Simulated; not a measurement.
System: the Am²⁺ ion, configuration [Rn] 5f7 (high spin). Theory: scalar-relativistic Kohn-Sham, PBE, spin-polarised, spherical densities, point nucleus (computed with the in-house radial solver).

Wanted: the electron density ρ(r) on a logarithmic scale.

The density falls from 3.3×10⁶ electrons/bohr³ at the inner end (r = 0.00053 bohr) to 0.001 at r = 3.68 bohr, a common measure of the size of an atom or ion. The steps in the slope mark the shells; the radial density has its minima at 0.016, 0.071 and 0.20 bohr.

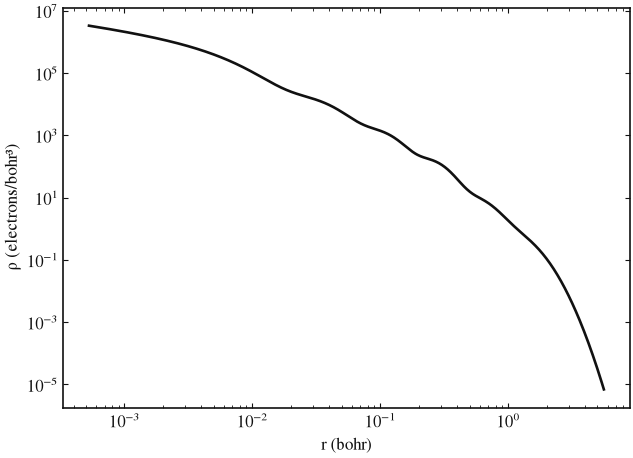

Timing: the run behind this needed 0.36 s (wall time) on one thread (processor not recorded).
